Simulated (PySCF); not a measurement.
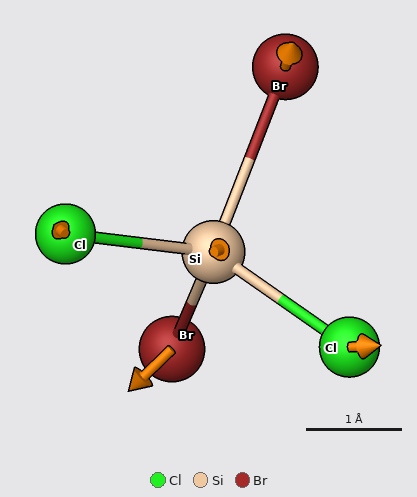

This is a relaxation of SiBr₂Cl₂. The starting structure is drawn; orange arrows show the displacements, magnified 5 times. The two geometries are superimposed by the best rigid fit.

A ball-and-stick model, seen from a free direction.

The start comes from GFN2-xTB. Its atoms were then displaced at random by about 0.03 Å.

Level of theory: PBE0-D3(BJ)/def2-SVP geometry optimisation, gas phase in PySCF. 

### What did the optimiser do to the structure, and how much energy did it gain?

Over 8 geometry steps the energy falls by 19.7 kJ/mol. The atom that moves furthest after the best rigid fit is a Br atom (0.13 Å). Largest moves by element: Br 0.13 Å, Cl 0.08 Å, Si 0.06 Å. Among the contacts that change: Cl–Si 1.967 → 2.039 Å, Br–Si 2.130 → 2.196 Å, Br–Si 2.203 → 2.195 Å. Among the angles between lasting bonds that change: Br–Si–Br 103.1° → 110.1°, Cl–Si–Br 114.0° → 109.8°, Cl–Si–Br 112.2° → 109.4°. The run took 65 s on 1 thread of Arm Neoverse V1 (shared host).
